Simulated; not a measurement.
# LaNbO3: a trial structure relaxed, part 2 of 3

Aim: relax a trial structure of LaNbO3 and see where it ends.

DFT PBE, scalar-relativistic, plane waves, PAW. Earlier steps stand in the parts before.

## 4. Relaxation on the finer mesh

The end of the coarse run is made exact in the group found at a tolerance of 0.06 Å and reduced to its primitive cell.

input.yaml reads:

```yaml
crystal:
  lattice:
    - [4.6593448094, -4.8171789478, 0.0]
    - [4.6593448094, 4.8171789478, 0.0]
    - [0.0, 0.0, 6.3247965698]
  atoms:
    - { symbol: La, position: [0.6336112685, 0.3663887315, 0.25] }
    - { symbol: La, position: [0.3663887315, 0.6336112685, 0.75] }
    - { symbol: Nb, position: [0.0, 0.0, 0.0] }
    - { symbol: Nb, position: [0.0, 0.0, 0.5] }
    - { symbol: O, position: [0.1972944342, 0.1972944342, 0.0] }
    - { symbol: O, position: [0.8027055658, 0.8027055658, 0.5] }
    - { symbol: O, position: [0.8027055658, 0.8027055658, 0.0] }
    - { symbol: O, position: [0.1972944342, 0.1972944342, 0.5] }
    - { symbol: O, position: [0.5, 0.5, 0.0] }
    - { symbol: O, position: [0.5, 0.5, 0.5] }
basis:
  ecutwfc: 420
kpoints:
  mp_grid: { grid: [6, 6, 6] }
hamiltonian:
  xc: pbe
scf:
  occupations: { method: gaussian, width: 0.1 }
output:
  forces: true
  stress: true
  eigenvalues: true
relax:
  adjacent_minimum: "off"
  f_tol: 0.01
  max_steps: 80
  cell: { stress_tol: 0.05 }
```

Command:

```bash
> dft run input.yaml --threads 1 --pin off --max-ram 2560MiB --backend cpu --events-out ev --progress --plain --runs-dir out
```

The log of the run:

```text
Warning: RAYON_NUM_THREADS=1 ignored (pool sized by the plan → 1); use --threads N
Engine: dft, aarch64-unknown-linux-gnu
Pseudopotentials: kind: paw
Pseudopotential: La, paw, valence charge 11, recommended cutoff 420 eV (normal), La.paw
Pseudopotential: Nb, paw, valence charge 13, recommended cutoff 420 eV (normal), Nb.paw
Pseudopotential: O, paw, valence charge 6, recommended cutoff 420 eV (normal), O.paw
Functional definition: PBE
  parameter kappa = 0.804
  parameter beta = 0.06672455060314922
  exchange = pbe_x(kappa = kappa, mu = beta*pi^2/3)
  correlation = pbe_c(beta = beta)
Crystal: 10 atoms, lattice volume = 283.919 Å³
Basis set: ecut = 420 eV, 5555 PW (Γ), exchange–correlation on 90×90×90 points (8 copies of the dense FFT grid, shifted against one another)
Bands: 52, of which v1, the nominal top of the filled ones, is band 42 counted from 1 (41 counted from 0)
Symmetry: 8 space group operations
Space group: Cmcm (ITA 63), of the structure as read, at distance tolerance 6.6e-5 Å
k-points: 52 of 216
Non-local potential: La, projectors of the file, l = 0: 3, l = 1: 2, l = 2: 2, l = 3: 3
Non-local potential: Nb, projectors of the file, l = 0: 3, l = 1: 2, l = 2: 2, l = 3: 1
Non-local potential: O, projectors of the file, l = 0: 2, l = 1: 2, l = 2: 1
PAW form: soft (Blöchl's): semilocal exchange-correlation on the pseudo side does not see the compensation charge
PAW one-centre angular grid: La, 590 points (default); XC on 64 Gauss nodes
PAW one-centre angular grid: Nb, 590 points (default); XC on 64 Gauss nodes
PAW one-centre angular grid: O, 110 points (default); XC on 64 Gauss nodes
Initial density: superposition of atomic densities (neutral atoms: chi_scale 0, normalization atom), corrected by the library's trained network
Initial wavefunctions: pseudopotential atomic-orbital guess
Functional: x = pbe(κ = 0.804, μ = 0.2195149727645171), c = pbe(β = 0.06672455060314922)
SCF iter   1: F=—  HF=-25008.754291 eV  |F-HF|=—  |Δ(HF+E_count)|=         —  Δρ=1.06e-2  dr2=3.82e-1  ethr=1.77e-3  ⟨swp⟩=10.7  Hψ=13324  notcnv=0
preconditioner: auto → LDOS  [metal: Δε(μ)=0.010 eV  Ē_g=9.660 eV  σ=0.100 eV  W_gap=0.05  n_scr=56 (ndim 8)  ℏωp=17.6 eV  f_vac=0.248  D(μ)=8.43/eV (n_scr^D=64)  β→1.0]
SCF iter   2: F=—  HF=-25008.727826 eV  |F-HF|=—  |Δ(HF+E_count)|=   2.65e-2  Δρ=8.61e-3  dr2=2.21e-1  ethr=4.55e-4  ⟨swp⟩=3.7  Hψ=5187  notcnv=0  defer=231
SCF iter   3: F=—  HF=-25008.706992 eV  |F-HF|=—  |Δ(HF+E_count)|=   2.08e-2  Δρ=3.97e-3  dr2=7.71e-2  ethr=2.64e-4  ⟨swp⟩=3.5  Hψ=4486  notcnv=0  defer=231
SCF iter   4: F=—  HF=-25008.702944 eV  |F-HF|=—  |Δ(HF+E_count)|=   4.05e-3  Δρ=2.25e-3  dr2=1.75e-2  ethr=9.17e-5  ⟨swp⟩=2.0  Hψ=3441  notcnv=0  defer=230
SCF iter   5: F=—  HF=-25008.701778 eV  |F-HF|=—  |Δ(HF+E_count)|=   1.17e-3  Δρ=9.77e-4  dr2=3.36e-3  ethr=2.09e-5  ⟨swp⟩=2.1  Hψ=4117  notcnv=0  defer=220
SCF iter   6: F=—  HF=-25008.702004 eV  |F-HF|=—  |Δ(HF+E_count)|=   2.25e-4  Δρ=3.74e-4  dr2=5.20e-4  ethr=4.00e-6  ⟨swp⟩=2.0  Hψ=4170  notcnv=0  defer=214
SCF iter   7: F=—  HF=-25008.702009 eV  |F-HF|=—  |Δ(HF+E_count)|=   5.29e-6  Δρ=9.42e-5  dr2=4.01e-5  ethr=6.19e-7  ⟨swp⟩=2.0  Hψ=3671  notcnv=0  defer=212
SCF iter   8: F=—  HF=-25008.701957 eV  |F-HF|=—  |Δ(HF+E_count)|=   5.15e-5  Δρ=3.49e-5  dr2=8.03e-6  ethr=4.77e-8  ⟨swp⟩=2.0  Hψ=4585  notcnv=0  defer=212
SCF iter   9: F=—  HF=-25008.701959 eV  |F-HF|=—  |Δ(HF+E_count)|=   1.80e-6  Δρ=1.20e-5  dr2=4.43e-7  ethr=9.56e-9  ⟨swp⟩=2.0  Hψ=3816  notcnv=0  defer=212
SCF iter  10: F=-25008.701959 eV  HF=-25008.701959 eV  |F-HF|=7.45e-9  |Δ(HF+E_count)|=   3.43e-7  Δρ=3.03e-6  dr2=3.92e-8  ethr=1.19e-10  ⟨swp⟩=20.6  Hψ=15721  notcnv=0
SCF 1 converged in 10 iterations: F = -25008.701959 eV  dr2 = 3.92e-8
relax step   1: F+E_penalty+E_count = -25008.70195946 eV  Δ(F+E_penalty+E_count) = +0.000e0 eV  max|allowed force component| = 1.884e-2 eV/Å  Δτ_max = 0.0000 Å  P = +0.085 GPa  Ω = 283.919 Å³  (10 SCF iters, dr2 threshold 1.00e-7 eV, accepted)
Crystal: 10 atoms, lattice volume = 285.673 Å³
Basis set: ecut = 420 eV, 5587 PW (Γ), exchange–correlation on 90×90×90 points (8 copies of the dense FFT grid, shifted against one another)
Initial density: handed on by an earlier stage of this run
Initial wavefunctions: those handed on with the density
iter 1 solved again at ethr=2.77e-5 eV; its pass at ethr=3.10e-3 eV (dr2=2.32e-2 eV) is discarded
SCF iter   1: F=—  HF=-25008.705991 eV  |F-HF|=—  |Δ(HF+E_count)|=         —  Δρ=2.21e-3  dr2=2.34e-2  ethr=2.77e-5  ⟨swp⟩=2.0  Hψ=14400  notcnv=0
preconditioner: auto → LDOS  [metal: Δε(μ)=0.015 eV  Ē_g=9.547 eV  σ=0.100 eV  W_gap=0.08  n_scr=56 (ndim 8)  ℏωp=17.6 eV  f_vac=0.253  D(μ)=8.34/eV (n_scr^D=64)  β→1.0]
SCF iter   2: F=—  HF=-25008.705520 eV  |F-HF|=—  |Δ(HF+E_count)|=   4.71e-4  Δρ=2.53e-3  dr2=2.41e-2  ethr=2.77e-5  ⟨swp⟩=2.8  Hψ=4903  notcnv=0
SCF iter   3: F=—  HF=-25008.702971 eV  |F-HF|=—  |Δ(HF+E_count)|=   2.55e-3  Δρ=4.67e-4  dr2=1.09e-3  ethr=2.77e-5  ⟨swp⟩=2.0  Hψ=3326  notcnv=0
SCF iter   4: F=—  HF=-25008.702973 eV  |F-HF|=—  |Δ(HF+E_count)|=   2.18e-6  Δρ=2.08e-4  dr2=2.55e-4  ethr=1.29e-6  ⟨swp⟩=2.0  Hψ=3974  notcnv=0
SCF iter   5: F=—  HF=-25008.702870 eV  |F-HF|=—  |Δ(HF+E_count)|=   1.03e-4  Δρ=1.20e-4  dr2=5.84e-5  ethr=3.03e-7  ⟨swp⟩=2.1  Hψ=3991  notcnv=0
SCF iter   6: F=—  HF=-25008.702876 eV  |F-HF|=—  |Δ(HF+E_count)|=   5.59e-6  Δρ=3.40e-5  dr2=5.95e-6  ethr=6.95e-8  ⟨swp⟩=2.0  Hψ=3704  notcnv=0
SCF iter   7: F=—  HF=-25008.702877 eV  |F-HF|=—  |Δ(HF+E_count)|=   1.52e-6  Δρ=1.14e-5  dr2=4.25e-7  ethr=7.08e-9  ⟨swp⟩=2.0  Hψ=4706  notcnv=0
SCF iter   8: F=-25008.702878 eV  HF=-25008.702878 eV  |F-HF|=3.51e-8  |Δ(HF+E_count)|=   2.60e-7  Δρ=5.00e-6  dr2=1.01e-7  ethr=4.54e-10  ⟨swp⟩=15.3  Hψ=15277  notcnv=0
SCF 2 converged in 8 iterations: F = -25008.702878 eV  dr2 = 1.01e-7
relax step   2: F+E_penalty+E_count = -25008.70287756 eV  Δ(F+E_penalty+E_count) = -9.181e-4 eV  max|allowed force component| = 1.573e-2 eV/Å  Δτ_max = 0.0162 Å  P = -0.039 GPa  Ω = 285.673 Å³  energy of the carried Pulay correction = -2.731e-3 eV  (8 SCF iters, dr2 threshold 3.81e-7 eV, accepted)
Crystal: 10 atoms, lattice volume = 285.516 Å³
Basis set: ecut = 420 eV, 5575 PW (Γ), exchange–correlation on 90×90×90 points (8 copies of the dense FFT grid, shifted against one another)
iter 1 solved again at ethr=1.05e-6 eV; its pass at ethr=3.10e-3 eV (dr2=8.80e-4 eV) is discarded
SCF iter   1: F=—  HF=-25008.703870 eV  |F-HF|=—  |Δ(HF+E_count)|=         —  Δρ=7.31e-4  dr2=7.56e-4  ethr=1.05e-6  ⟨swp⟩=2.6  Hψ=13880  notcnv=0
preconditioner: auto → LDOS  [metal: Δε(μ)=0.013 eV  Ē_g=9.525 eV  σ=0.100 eV  W_gap=0.07  n_scr=56 (ndim 8)  ℏωp=17.6 eV  f_vac=0.251  D(μ)=8.68/eV (n_scr^D=72)  β→1.0]
SCF iter   2: F=—  HF=-25008.703849 eV  |F-HF|=—  |Δ(HF+E_count)|=   2.12e-5  Δρ=4.21e-4  dr2=4.99e-4  ethr=9.00e-7  ⟨swp⟩=2.0  Hψ=4326  notcnv=0
SCF iter   3: F=—  HF=-25008.703777 eV  |F-HF|=—  |Δ(HF+E_count)|=   7.23e-5  Δρ=8.93e-5  dr2=2.10e-5  ethr=5.94e-7  ⟨swp⟩=2.0  Hψ=4239  notcnv=0
SCF iter   4: F=—  HF=-25008.703691 eV  |F-HF|=—  |Δ(HF+E_count)|=   8.56e-5  Δρ=3.07e-5  dr2=4.08e-6  ethr=2.50e-8  ⟨swp⟩=2.0  Hψ=4255  notcnv=0
SCF iter   5: F=—  HF=-25008.703692 eV  |F-HF|=—  |Δ(HF+E_count)|=   6.10e-7  Δρ=2.35e-5  dr2=1.95e-6  ethr=4.86e-9  ⟨swp⟩=2.0  Hψ=3925  notcnv=0
SCF iter   6: F=—  HF=-25008.703692 eV  |F-HF|=—  |Δ(HF+E_count)|=   3.66e-8  Δρ=8.26e-6  dr2=2.51e-7  ethr=2.32e-9  ⟨swp⟩=2.0  Hψ=3726  notcnv=0
SCF iter   7: F=—  HF=-25008.703692 eV  |F-HF|=—  |Δ(HF+E_count)|=   8.09e-9  Δρ=2.60e-6  dr2=3.99e-8  ethr=2.98e-10  ⟨swp⟩=2.0  Hψ=4389  notcnv=0
SCF iter   8: F=-25008.703692 eV  HF=-25008.703692 eV  |F-HF|=8.22e-10  |Δ(HF+E_count)|=   6.46e-9  Δρ=9.34e-7  dr2=4.60e-9  ethr=4.54e-11  ⟨swp⟩=11.5  Hψ=13424  notcnv=0
SCF 3 converged in 8 iterations: F = -25008.703692 eV  dr2 = 4.60e-9
relax step   3: F+E_penalty+E_count = -25008.70369209 eV  Δ(F+E_penalty+E_count) = -8.145e-4 eV  max|allowed force component| = 1.571e-2 eV/Å  Δτ_max = 0.0044 Å  P = -0.007 GPa  Ω = 285.516 Å³  energy of the carried Pulay correction = -2.487e-3 eV  (8 SCF iters, dr2 threshold 3.82e-8 eV, accepted)
[... 14 lines left out ...]
relax step   4: F+E_penalty+E_count = -25008.70524781 eV  Δ(F+E_penalty+E_count) = -1.556e-3 eV  max|allowed force component| = 1.022e-2 eV/Å  Δτ_max = 0.0031 Å  P = +0.032 GPa  Ω = 284.552 Å³  energy of the carried Pulay correction = -9.879e-4 eV  (8 SCF iters, dr2 threshold 1.54e-8 eV, accepted)
[... 12 lines left out ...]
relax step   5: F+E_penalty+E_count = -25008.70472499 eV  Δ(F+E_penalty+E_count) = +5.228e-4 eV  max|allowed force component| = 4.690e-4 eV/Å  Δτ_max = 0.0009 Å  P = -0.000 GPa  Ω = 284.907 Å³  energy of the carried Pulay correction = -1.541e-3 eV  (7 SCF iters, dr2 threshold 1.21e-8 eV, accepted)
Initial wavefunctions: pseudopotential atomic-orbital guess (no wavefunctions were taken with the density)
iter 1 solved again at ethr=4.23e-6 eV; its pass at ethr=3.10e-3 eV (dr2=3.55e-3 eV) is discarded
SCF iter   1: F=—  HF=-25008.706266 eV  |F-HF|=—  |Δ(HF+E_count)|=         —  Δρ=6.85e-5  dr2=1.31e-6  ethr=4.23e-6  ⟨swp⟩=3.3  Hψ=19222  notcnv=0
eigensolver tolerance schedule: the retry pair's looser diagonalisation over-reported the residual by 2707.50 of it (diagonalisation noise at an unbounded share of the residual, at the tolerance the schedule requests for it); recorded, not acted on — ethr = c·dr2/N_el stays at c = 1.0e-1
preconditioner: auto → LDOS  [metal: Δε(μ)=0.012 eV  Ē_g=9.527 eV  σ=0.100 eV  W_gap=0.07  n_scr=56 (ndim 8)  ℏωp=17.6 eV  f_vac=0.251  D(μ)=8.61/eV (n_scr^D=64)  β→1.0]
SCF iter   2: F=—  HF=-25008.706613 eV  |F-HF|=—  |Δ(HF+E_count)|=   3.47e-4  Δρ=1.92e-5  dr2=9.47e-7  ethr=1.56e-9  ⟨swp⟩=3.0  Hψ=6389  notcnv=0
SCF iter   3: F=—  HF=-25008.706613 eV  |F-HF|=—  |Δ(HF+E_count)|=   4.54e-7  Δρ=6.95e-6  dr2=1.06e-7  ethr=1.13e-9  ⟨swp⟩=2.0  Hψ=4228  notcnv=0
SCF iter   4: F=—  HF=-25008.706613 eV  |F-HF|=—  |Δ(HF+E_count)|=   3.11e-7  Δρ=1.55e-6  dr2=5.21e-9  ethr=1.26e-10  ⟨swp⟩=2.0  Hψ=4324  notcnv=0
SCF iter   5: F=—  HF=-25008.706613 eV  |F-HF|=—  |Δ(HF+E_count)|=   1.10e-8  Δρ=4.35e-7  dr2=6.87e-10  ethr=6.20e-12  ⟨swp⟩=2.0  Hψ=4413  notcnv=0
SCF iter   6: F=-25008.706613 eV  HF=-25008.706613 eV  |F-HF|=7.28e-12  |Δ(HF+E_count)|=  7.42e-10  Δρ=1.27e-7  dr2=5.81e-11  ethr=1.00e-12  ⟨swp⟩=13.6  Hψ=14590  notcnv=0
SCF 6 converged in 6 iterations: F = -25008.706613 eV  dr2 = 5.81e-11
relax step   6: F+E_penalty+E_count = -25008.70661307 eV  Δ(F+E_penalty+E_count) = -1.888e-3 eV  max|allowed force component| = 4.892e-4 eV/Å  Δτ_max = 0.0000 Å  P = +0.011 GPa  Ω = 284.907 Å³  stress off target by 3.70e-2 GPa  SCF on the basis re-selected at this cell (its energy is not comparable with the rows above)  (6 SCF iters)
basis re-selected at this cell: Δ(F+E_penalty+E_count) = -1.888e-3 eV, ΔP = +0.011 GPa vs the last step (what re-selecting the basis moved, of the pressure what is left beyond the Pulay correction that the steps carried, after the strain that the cell walked since its last selection, with what the two solves' SCF thresholds leave and, on support functions, any second-order correction that the steps lacked; it is no measure of the basis error at this ecutwfc). This SCF's stress stands 3.70e-2 GPa from its target on what of the cell is left free (relax.cell.stress_tol is 5.00e-2 GPa) and its largest allowed force component is 4.89e-4 eV/Å (relax.f_tol is 1.00e-2 eV/Å): within both
SCF converged after 6 iterations
Free energy (F): -25008.706613 eV
Harris-Foulkes:  -25008.706613 eV  (|F-HF|=7.28e-12)
Internal energy: -25008.663537 eV  (E = F + TS)
E sigma→0 (E₀):  -25008.685075 eV
Entropy (-TS):   -0.043076 eV (-4.308 meV/atom)
Fermi energy:    3.633168 eV
--- Per-component energies (eV) ---
  E_band       = -876.998851
  E_kinetic    = 2212.323243
  E_local      = -7751.521795  (includes V_loc(G=0)·N_el)
  E_nonlocal   = 720.158526
  E_hartree    = 2884.920000
  E_xc         = -1063.527166
  E_vxc        = -1272.916916  (∫ρ·V_xc dr)
  E_paw        = -17927.535822  (= ΣΔE_a)
  E_vpaw       = -554.896742  (= ΣTr[D̂ρ^β])
  E_aug_tail   = 0.014388  (compensation charges beyond the density's cutoff)
  E_ewald      = -4083.494912
  E_smearing   = -0.043076  (= −TS)
  E_closure    = -0.000000  (closes the sum)
  Σ components = -25008.706613   (vs F -25008.706613, Δ=0.00e0)
--- Forces (eV/Å), atoms counted from 1 ---
  atom   1  La     0.00000000    -0.00047075     0.00000000
  atom   2  La     0.00000000     0.00047075     0.00000000
  atom   3  Nb     0.00000000    -0.00000000     0.00000000
  atom   4  Nb     0.00000000     0.00000000     0.00000000
  atom   5  O     -0.00048922    -0.00000000     0.00000000
  atom   6  O      0.00048922     0.00000000     0.00000000
  atom   7  O      0.00048922     0.00000000     0.00000000
  atom   8  O     -0.00048922    -0.00000000     0.00000000
  atom   9  O      0.00000000     0.00000000    -0.00000000
  atom  10  O      0.00000000    -0.00000000     0.00000000
  max |Σ_I F_I| component: 3.52e-18 eV/Å
--- Stress (GPa, compression-positive) ---
        0.018135       0.000000       0.000000
        0.000000      -0.022325       0.000000
        0.000000       0.000000       0.037036
  P = ⅓ Tr σ = 0.0109 GPa (0.109 kbar)
--- Band table (eV; the first three rows and the last of 52) ---
  k-point 0: bands = ["-51.3120", "-51.2856", "-27.9784", "-27.8704", "-27.6142", "-27.6069", "-27.5810", "-27.5720", "-27.4849", "-27.1815", "-15.8851", "-15.0336", "-13.0569", "-12.8973", "-12.3322", "-12.0986", "-11.8375", "-11.5436", "-11.5414", "-11.4829", "-9.1067", "-8.4982", "0.0024", "0.1059", "0.1489", "0.3555", "0.3718", "0.4718", "0.6724", "0.8210", "1.0271", "1.3953", "1.5331", "1.7700", "1.9455", "1.9549", "2.1090", "2.3300", "2.9956", "3.0368", "3.3884", "3.4876", "3.5377", "4.2016", "5.4853", "6.1942", "6.6999", "6.7931", "6.9091", "6.9286", "6.9457", "6.9771"]
  k-point 1: bands = ["-51.3102", "-51.2874", "-27.9712", "-27.8777", "-27.6120", "-27.6040", "-27.5832", "-27.5742", "-27.4656", "-27.2025", "-15.8370", "-15.1036", "-13.0465", "-12.9082", "-12.2983", "-12.1012", "-11.8238", "-11.5965", "-11.5046", "-11.4812", "-9.0755", "-8.5484", "0.1186", "0.1224", "0.2400", "0.3529", "0.4207", "0.4794", "0.7095", "0.7806", "1.0167", "1.3745", "1.5632", "1.6378", "1.8039", "2.0584", "2.0643", "2.2674", "3.0344", "3.1389", "3.3974", "3.5264", "3.5708", "4.1842", "5.1485", "6.3461", "6.6139", "6.7518", "6.8296", "6.9133", "6.9548", "6.9611"]
  k-point 2: bands = ["-51.3054", "-51.2922", "-27.9517", "-27.8977", "-27.6059", "-27.5970", "-27.5893", "-27.5801", "-27.4118", "-27.2595", "-15.7008", "-15.2817", "-13.0178", "-12.9380", "-12.2234", "-12.1153", "-11.7850", "-11.6613", "-11.4838", "-11.4778", "-8.9833", "-8.6787", "0.1630", "0.2941", "0.4634", "0.4977", "0.5157", "0.6031", "0.6882", "0.7976", "0.9724", "1.1870", "1.3010", "1.4290", "1.7271", "2.0284", "2.1327", "2.1614", "3.2748", "3.4224", "3.4962", "3.5045", "3.7861", "4.0828", "4.5721", "5.3505", "6.6709", "6.8554", "6.8792", "6.9165", "6.9419", "6.9966"]
  k-point 51: bands = ["-51.2988", "-51.2988", "-27.9248", "-27.9248", "-27.5976", "-27.5976", "-27.5883", "-27.5883", "-27.3364", "-27.3364", "-15.5020", "-15.5020", "-12.9751", "-12.9751", "-12.1537", "-12.1537", "-11.7503", "-11.7503", "-11.4562", "-11.4562", "-8.8425", "-8.8425", "0.2520", "0.2520", "0.7388", "0.7388", "0.8383", "0.8383", "0.8834", "0.8834", "0.8854", "0.8854", "0.9666", "0.9666", "1.8466", "1.8466", "2.0074", "2.0074", "3.4598", "3.4598", "3.7869", "3.7869", "4.1138", "4.1138", "4.2237", "4.2237", "6.7646", "6.7646", "6.7968", "6.7968", "6.9413", "6.9413"]
--- Relaxed structure (5 steps of the walk, 5 accepted, 1 SCFs on fresh bases) ---
  F+E_penalty+E_count = -25008.70661307 eV   max|allowed force component| = 4.892e-4 eV/Å   (the final SCF, on the basis selected at the relaxed cell)
  cell:  # Å, volume = 284.9072 Å³
    - [4.652177152996074, -4.7884881488067474, 0.0]
    - [4.652177152996074, 4.7884881488067474, 0.0]
    - [0.0, 0.0, 6.39468014388591]
  atoms:
    - { symbol: La, position: [0.6323740778491147, 0.3676259221508853, 0.24999999999999997] }
    - { symbol: La, position: [0.3676259221508853, 0.6323740778491147, 0.75] }
    - { symbol: Nb, position: [-9.307765077168682e-21, -9.307765077168679e-21, -1.5225232330659268e-36] }
    - { symbol: Nb, position: [-9.307765077168682e-21, -9.307765077168679e-21, 0.49999999999999994] }
    - { symbol: O, position: [0.19756655584194938, 0.19756655584194938, -1.5225232330659268e-36] }
    - { symbol: O, position: [0.8024334441580505, 0.8024334441580505, 0.49999999999999994] }
    - { symbol: O, position: [0.8024334441580505, 0.8024334441580505, -1.5225232330659268e-36] }
    - { symbol: O, position: [0.19756655584194938, 0.19756655584194938, 0.49999999999999994] }
    - { symbol: O, position: [0.5, 0.5, -1.5225232330659268e-36] }
    - { symbol: O, position: [0.5, 0.5, 0.49999999999999994] }
```

It took 13 min on 1 thread of Arm Neoverse N1, shared host; peak memory 0.93 GiB.

The steps of the relaxation:

```csv
step,energy from step 1 (eV/cell),largest force component (eV/Å),pressure (GPa),volume (Å³)
1,0.0000,0.0188,0.09,283.92
2,-0.0009,0.0157,-0.04,285.67
3,-0.0017,0.0157,-0.01,285.52
4,-0.0033,0.0102,0.03,284.55
5,-0.0028,0.0005,0.00,284.91
6,-0.0047,0.0005,0.01,284.91
```

Step 1 is the start. Step 6 repeats the geometry before it on a plane-wave basis chosen anew for that cell, so its energy need not be comparable with the rows above.

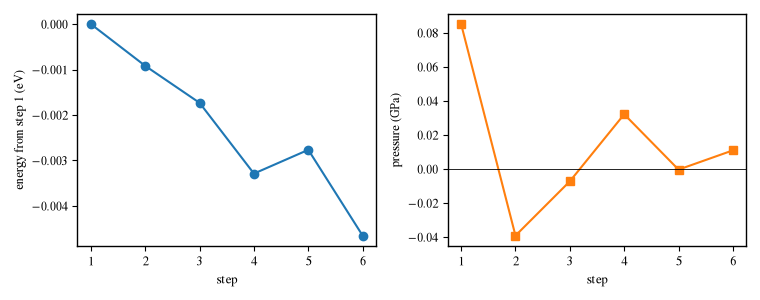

Energy and pressure along the relaxation.

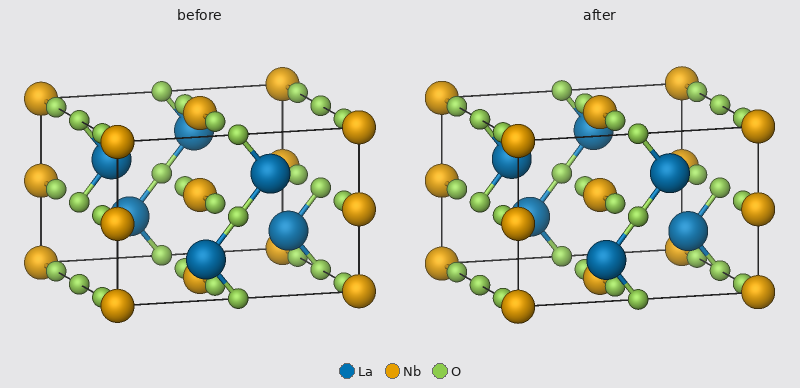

The structure before (left) and after (right) the relaxation, drawn at the same scale. The change is too small to see at this scale.

Lengths and angles in the start's conventional setting:

|  | before | after | change |
| --- | --- | --- | --- |
| a (Å) | 9.319 | 9.304 | -0.2 % |
| b (Å) | 9.634 | 9.577 | -0.6 % |
| c (Å) | 6.325 | 6.395 | +1.1 % |
| volume (Å³/atom) | 28.39 | 28.49 | +0.3 % |
| shortest distance (Å) | 1.839 | 1.838 | 0.0 % |
| space group (0.01 Å) | Cmcm | Cmcm | same |

Forces and stress were held to the start's 8 operations: a distortion of lower symmetry was not tested.

(Part 2 of 3 ends here.)
